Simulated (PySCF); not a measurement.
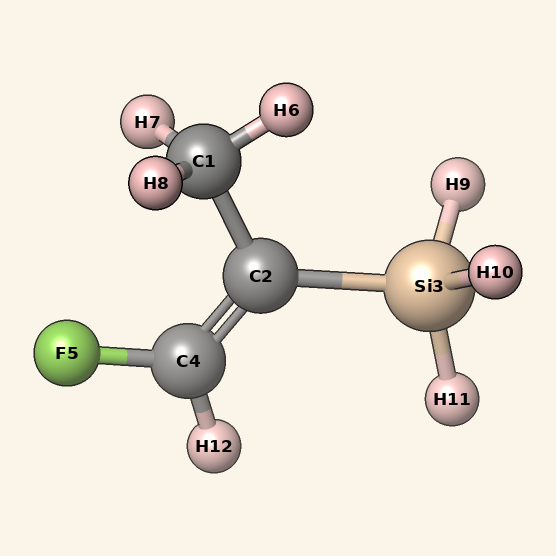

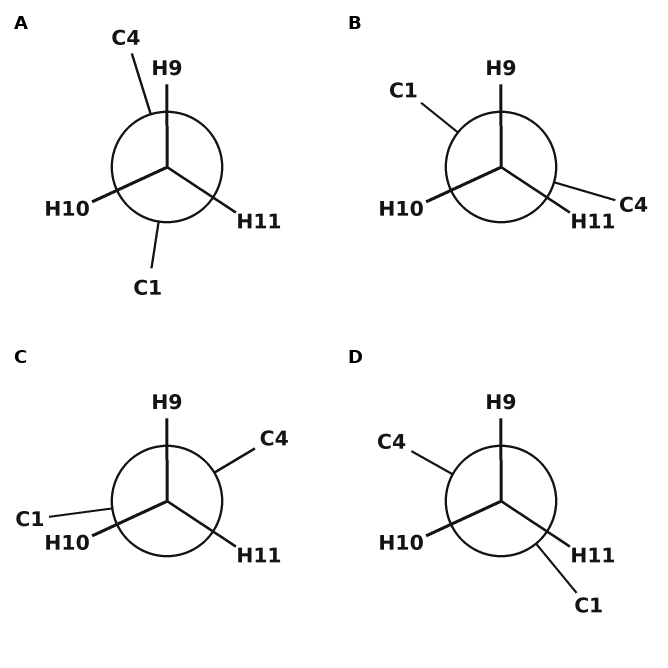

Atoms fade into the background with distance from the viewer. Bonds that would overlap in a projection are set slightly apart. Geometry: a frame of a GFN2-xTB molecular-dynamics simulation, not a minimum.

> Which Newman projection shows the view along Si3–C2, with Si3 in front?

B. The torsion angle H9–Si3–C2–C1 is −51°, synclinal (gauche).

Timing: the PBE0/pcSseg-1 NMR shielding run behind this (12 atoms in its input) took 25 s (wall time) on one thread (processor not recorded).
